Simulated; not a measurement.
# C4H8O4Ti: geometry relaxation (part 2 of 2)

C4H8O4Ti, SMILES [CH3][Ti-]1([OH])([OH])[O]C=CC=[O+]1; RKS PBE0-D4/def2-TZVP. The geometry: PBE-D4/def2-SVP start.

Geometry of the input (Å):
```
C  1.1098  -0.3145  -2.0667
Ti 0.9035  -0.5428  0.0011
O  2.4591  -0.1143  0.7961
O  0.9306  -2.3454  0.0269
O  0.1790  1.3644  0.0166
C  -0.8869  1.9348  0.4147
C  -1.9631  1.2772  1.0353
C  -1.8937  -0.1049  1.2790
O  -0.9269  -0.8755  0.9610
H  1.4122  0.7180  -2.3292
H  1.8507  -1.0472  -2.4462
H  0.1167  -0.5392  -2.5155
H  3.0538  -0.8101  1.1311
H  0.1815  -2.8955  0.3184
H  -0.9472  3.0380  0.2594
H  -2.8460  1.8463  1.3547
H  -2.7522  -0.5897  1.8031
```

Trajectory as extended XYZ, continued:
```
17
Properties=species:S:1:pos:R:3:forces:R:3 step=4 energy=-35572.16245
C     1.0770   -0.3211   -2.0422   -0.0010   0.0003  -0.0018
Ti    0.8732   -0.5467    0.0104    0.0459  -0.0210  -0.0487
O     2.4281   -0.0950    0.7951    0.0180   0.0094   0.0219
O     0.9539   -2.3504    0.0390    0.0374   0.0348  -0.0246
O     0.1768    1.3588    0.0231   -0.0753   0.0289  -0.0340
C    -0.8753    1.9245    0.4155    0.1311   0.0059   0.1596
C    -1.9438    1.2775    1.0248   -0.0420  -0.0332  -0.0586
C    -1.8903   -0.0903    1.2454    0.0048   0.0577   0.0652
O    -0.9395   -0.8579    0.9255   -0.0194  -0.0009  -0.0261
H     1.3991    0.6898   -2.2973   -0.0020  -0.0142   0.0106
H     1.7933   -1.0574   -2.4128    0.0064  -0.0022  -0.0003
H     0.0993   -0.5200   -2.4959   -0.0111   0.0033   0.0020
H     3.0411   -0.7547    1.1283    0.0055   0.0102  -0.0018
H     0.2461   -2.9456    0.2845   -0.0402  -0.0779   0.0173
H    -0.9161    3.0130    0.2913   -0.0360   0.0082  -0.0597
H    -2.8069    1.8414    1.3477   -0.0059   0.0015  -0.0089
H    -2.7351   -0.5661    1.7575   -0.0163  -0.0108  -0.0120
17
Properties=species:S:1:pos:R:3:forces:R:3 step=5 energy=-35572.16353
C     1.0617   -0.3269   -2.0407    0.0024  -0.0012   0.0570
Ti    0.8721   -0.5525    0.0139    0.0525  -0.0682  -0.0039
O     2.4230   -0.0882    0.8020   -0.0234   0.0341  -0.0114
O     0.9684   -2.3574    0.0455   -0.0142   0.0615  -0.0161
O     0.1838    1.3628    0.0326    0.0227   0.0212   0.0505
C    -0.8593    1.9326    0.4392   -0.0291  -0.0485  -0.2086
C    -1.9380    1.2844    1.0292    0.0196   0.0115   0.0874
C    -1.8908   -0.0835    1.2382   -0.0265   0.0062  -0.0484
O    -0.9425   -0.8520    0.9115    0.0067  -0.0398   0.0192
H     1.3848    0.6829   -2.2934    0.0102   0.0243  -0.0071
H     1.7734   -1.0642   -2.4150    0.0251  -0.0217  -0.0180
H     0.0806   -0.5211   -2.4867   -0.0356  -0.0046  -0.0102
H     3.0467   -0.7324    1.1433    0.0130  -0.0234   0.0022
H     0.2777   -2.9841    0.2641    0.0095  -0.0058   0.0045
H    -0.9126    3.0161    0.2841    0.0200   0.0468   0.0633
H    -2.8021    1.8478    1.3469   -0.0277   0.0235   0.0128
H    -2.7463   -0.5647    1.7251   -0.0252  -0.0155   0.0268
17
Properties=species:S:1:pos:R:3:forces:R:3 step=6 energy=-35572.16546
C     1.0610   -0.3288   -2.0369    0.0153  -0.0137  -0.0180
Ti    0.8718   -0.5578    0.0145   -0.0403   0.0484   0.0060
O     2.4191   -0.0807    0.8006    0.0297  -0.0111   0.0185
O     0.9709   -2.3576    0.0441    0.0140  -0.0083  -0.0023
O     0.1846    1.3634    0.0305    0.0240  -0.0278  -0.0113
C    -0.8603    1.9320    0.4312   -0.0165  -0.0040   0.0069
C    -1.9381    1.2845    1.0270   -0.0203   0.0080   0.0139
C    -1.8966   -0.0847    1.2330   -0.0264   0.0191   0.0094
O    -0.9496   -0.8569    0.9101    0.0422  -0.0172  -0.0199
H     1.4003    0.6772   -2.2863   -0.0048   0.0115  -0.0004
H     1.7606   -1.0748   -2.4204   -0.0055  -0.0002   0.0030
H     0.0743   -0.5045   -2.4814    0.0003   0.0034   0.0061
H     3.0493   -0.7233    1.1354   -0.0113   0.0089  -0.0093
H     0.2944   -2.9958    0.2710   -0.0118  -0.0214   0.0054
H    -0.9062    3.0199    0.2971    0.0002  -0.0034   0.0006
H    -2.8011    1.8506    1.3474    0.0044  -0.0003  -0.0057
H    -2.7538   -0.5631    1.7230    0.0067   0.0082  -0.0028
17
Properties=species:S:1:pos:R:3:forces:R:3 step=7 energy=-35572.16564
C     1.0614   -0.3283   -2.0369    0.0065  -0.0043  -0.0015
Ti    0.8716   -0.5566    0.0153    0.0027   0.0057   0.0031
O     2.4205   -0.0829    0.8022    0.0015   0.0045   0.0058
O     0.9726   -2.3575    0.0450   -0.0070   0.0005   0.0002
O     0.1843    1.3627    0.0305    0.0076  -0.0103  -0.0048
C    -0.8608    1.9317    0.4307   -0.0070   0.0022   0.0061
C    -1.9392    1.2854    1.0268   -0.0012   0.0024   0.0014
C    -1.8968   -0.0836    1.2326   -0.0083   0.0017   0.0033
O    -0.9490   -0.8553    0.9090    0.0060  -0.0038  -0.0034
H     1.3970    0.6790   -2.2871   -0.0010   0.0011  -0.0006
H     1.7606   -1.0737   -2.4217   -0.0041   0.0031   0.0024
H     0.0731   -0.5055   -2.4771   -0.0022   0.0006  -0.0015
H     3.0498   -0.7265    1.1357   -0.0042  -0.0019  -0.0051
H     0.2972   -2.9984    0.2697    0.0044  -0.0015  -0.0005
H    -0.9061    3.0196    0.2963    0.0007  -0.0005  -0.0015
H    -2.8022    1.8518    1.3462    0.0024   0.0002  -0.0028
H    -2.7534   -0.5623    1.7226    0.0032   0.0003  -0.0005
17
Properties=species:S:1:pos:R:3:forces:R:3 step=8 energy=-35572.16567
C     1.0614   -0.3278   -2.0366    0.0019   0.0000  -0.0013
Ti    0.8717   -0.5562    0.0157    0.0015  -0.0040  -0.0001
O     2.4202   -0.0828    0.8036    0.0002   0.0074   0.0032
O     0.9727   -2.3572    0.0447   -0.0056   0.0024   0.0006
O     0.1843    1.3620    0.0302    0.0025  -0.0032  -0.0020
C    -0.8609    1.9313    0.4302   -0.0057   0.0042   0.0047
C    -1.9393    1.2855    1.0267    0.0027   0.0010  -0.0028
C    -1.8968   -0.0836    1.2327    0.0000  -0.0020   0.0031
O    -0.9489   -0.8553    0.9091   -0.0020   0.0015   0.0003
H     1.3971    0.6794   -2.2870    0.0004  -0.0010  -0.0002
H     1.7600   -1.0737   -2.4215   -0.0011   0.0014   0.0002
H     0.0727   -0.5044   -2.4763   -0.0005  -0.0003  -0.0003
H     3.0495   -0.7276    1.1345   -0.0003  -0.0045  -0.0020
H     0.2982   -2.9989    0.2697    0.0037  -0.0012  -0.0008
H    -0.9059    3.0191    0.2953    0.0006  -0.0012  -0.0011
H    -2.8022    1.8522    1.3454    0.0007   0.0001  -0.0007
H    -2.7531   -0.5622    1.7233    0.0009  -0.0007  -0.0009
17
Properties=species:S:1:pos:R:3:forces:R:3 step=9 energy=-35572.16569
C     1.0618   -0.3275   -2.0362   -0.0026   0.0029  -0.0011
Ti    0.8714   -0.5560    0.0162    0.0014  -0.0071  -0.0013
O     2.4192   -0.0822    0.8055   -0.0007   0.0051   0.0006
O     0.9729   -2.3569    0.0443   -0.0039   0.0022   0.0015
O     0.1841    1.3615    0.0300   -0.0012   0.0025  -0.0010
C    -0.8611    1.9311    0.4298   -0.0015   0.0026   0.0042
C    -1.9394    1.2857    1.0268    0.0036   0.0007  -0.0039
C    -1.8970   -0.0833    1.2334    0.0047  -0.0048  -0.0032
O    -0.9492   -0.8552    0.9095   -0.0051   0.0048   0.0035
H     1.3985    0.6793   -2.2869    0.0002  -0.0015   0.0007
H     1.7589   -1.0742   -2.4217    0.0012  -0.0010  -0.0004
H     0.0725   -0.5027   -2.4753    0.0016   0.0000   0.0001
H     3.0490   -0.7288    1.1323    0.0009  -0.0037  -0.0001
H     0.3007   -3.0009    0.2694    0.0027  -0.0004  -0.0010
H    -0.9059    3.0188    0.2942   -0.0003  -0.0018  -0.0010
H    -2.8023    1.8529    1.3449   -0.0009  -0.0004   0.0014
H    -2.7533   -0.5620    1.7239   -0.0003   0.0001   0.0009
17
Properties=species:S:1:pos:R:3:forces:R:3 step=10 energy=-35572.16570
C     1.0620   -0.3273   -2.0361   -0.0032   0.0017  -0.0005
Ti    0.8710   -0.5562    0.0163   -0.0012  -0.0041  -0.0002
O     2.4183   -0.0818    0.8065    0.0004   0.0013  -0.0006
O     0.9730   -2.3569    0.0443   -0.0019   0.0006   0.0008
O     0.1837    1.3614    0.0295   -0.0014   0.0029   0.0000
C    -0.8614    1.9312    0.4295    0.0002   0.0001   0.0003
C    -1.9395    1.2860    1.0269    0.0007   0.0002  -0.0036
C    -1.8973   -0.0831    1.2335    0.0068  -0.0020   0.0027
O    -0.9495   -0.8550    0.9099   -0.0034   0.0032   0.0007
H     1.3998    0.6793   -2.2863    0.0002  -0.0010   0.0003
H     1.7585   -1.0745   -2.4215    0.0015  -0.0009  -0.0008
H     0.0727   -0.5013   -2.4757    0.0023   0.0002   0.0008
H     3.0483   -0.7298    1.1305   -0.0001  -0.0010   0.0005
H     0.3028   -3.0029    0.2692    0.0017   0.0003  -0.0009
H    -0.9063    3.0189    0.2933   -0.0001  -0.0010   0.0003
H    -2.8023    1.8532    1.3450   -0.0008  -0.0006   0.0011
H    -2.7531   -0.5616    1.7250   -0.0016   0.0001  -0.0011
17
Properties=species:S:1:pos:R:3:forces:R:3 step=11 energy=-35572.16570
C     1.0623   -0.3273   -2.0361   -0.0015   0.0003  -0.0003
Ti    0.8705   -0.5563    0.0163   -0.0010  -0.0008   0.0001
O     2.4176   -0.0816    0.8069    0.0011  -0.0012  -0.0005
O     0.9729   -2.3568    0.0441   -0.0005  -0.0008   0.0003
O     0.1833    1.3616    0.0290   -0.0016   0.0014  -0.0001
C    -0.8617    1.9314    0.4292    0.0021  -0.0004   0.0002
C    -1.9396    1.2862    1.0270   -0.0001  -0.0003   0.0012
C    -1.8970   -0.0827    1.2345   -0.0017  -0.0004  -0.0048
O    -0.9496   -0.8547    0.9105    0.0012   0.0009   0.0017
H     1.4007    0.6792   -2.2857    0.0003   0.0001  -0.0001
H     1.7588   -1.0747   -2.4212    0.0007  -0.0002  -0.0003
H     0.0733   -0.5008   -2.4765    0.0011   0.0000   0.0007
H     3.0473   -0.7306    1.1295   -0.0007   0.0009   0.0005
H     0.3043   -3.0045    0.2687    0.0006   0.0003  -0.0005
H    -0.9068    3.0190    0.2928   -0.0003   0.0002  -0.0002
H    -2.8023    1.8533    1.3455    0.0000  -0.0002   0.0002
H    -2.7532   -0.5611    1.7255    0.0004   0.0003   0.0020
```

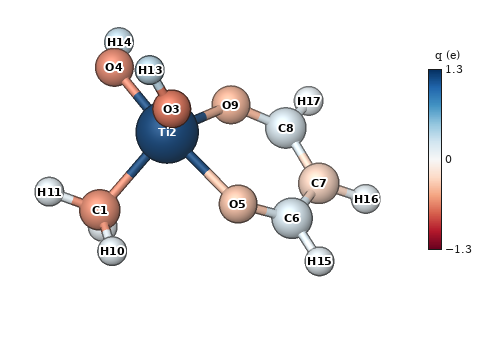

Fig. 1: Mulliken charges, as the colour of each atom (ball-and-stick view, seen at a tilt; atoms are numbered from 1 in the order of the input; Mulliken charges depend strongly on the basis). By element: C −0.62 to +0.22, Ti +1.23, O −0.68 to −0.39 and H +0.12 to +0.33 e.

Summary:

```json
{"quantity": "outcome", "value": "converged"}
{"quantity": "total energy", "value": "−35572.1657 eV"}
{"quantity": "mean-field energy", "value": "−35571.7639 eV"}
{"quantity": "dispersion energy", "value": "−0.4018 eV"}
{"quantity": "SCF solution under orbital rotations", "value": "stable"}
{"quantity": "largest force (length of the vector) at the end", "value": "0.005 eV/Å"}
{"quantity": "dipole moment", "value": "3.46 D"}
{"quantity": "hardware", "value": "4 CPU threads and a GPU, shared host"}
{"quantity": "wall time", "value": "36 s (CPU time 53 s)"}
{"quantity": "peak memory", "value": "1 GiB"}
```

Hardware used: one NVIDIA H100 GPU, with 4 threads of AMD EPYC 7R13. The machine and GPU were shared with other jobs. The program was a development build.
